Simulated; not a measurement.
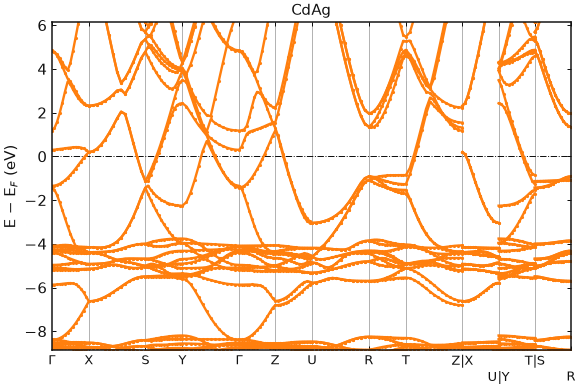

Band structure. Energies are counted from the Fermi level.

What lattice type does the k path imply?

A primitive orthorhombic lattice: the path Γ–X–S–Y–Γ–Z–U–R–T–Z|X–U|Y–T|S–R runs through the special points of its Brillouin zone.

Structure: CdAg, space group Pmma, 4 atoms in the cell.

Level of theory: DFT PBE, scalar-relativistic, plane waves, PAW, no spin polarisation, 10×16×10 k mesh, 420 eV cutoff, Gaussian smearing of 0.1 eV.

Is there a gap at the Fermi level?

A metal: 3 bands cross the Fermi level along this path.

On which lines of the path do bands cross the Fermi level?

Bands cross the Fermi level on Γ–X, X–S, S–Y, Y–Γ, Γ–Z, Z–U, T–Z, X–U and Y–T, and not on U–R, R–T and S–R.

Which levels at X lie nearest to the Fermi level?

At X the nearest levels lie 4.15 eV below and 0.20 eV above the Fermi level.

The structure is an invented one, so it need not be a known or stable phase.

Run time: the PBE single point behind this (4 atoms in its input) took 4.6 min of wall time on one thread of Arm Neoverse N1, with a peak memory of 1.4 GiB. The host was shared with other jobs. The program was a development build.
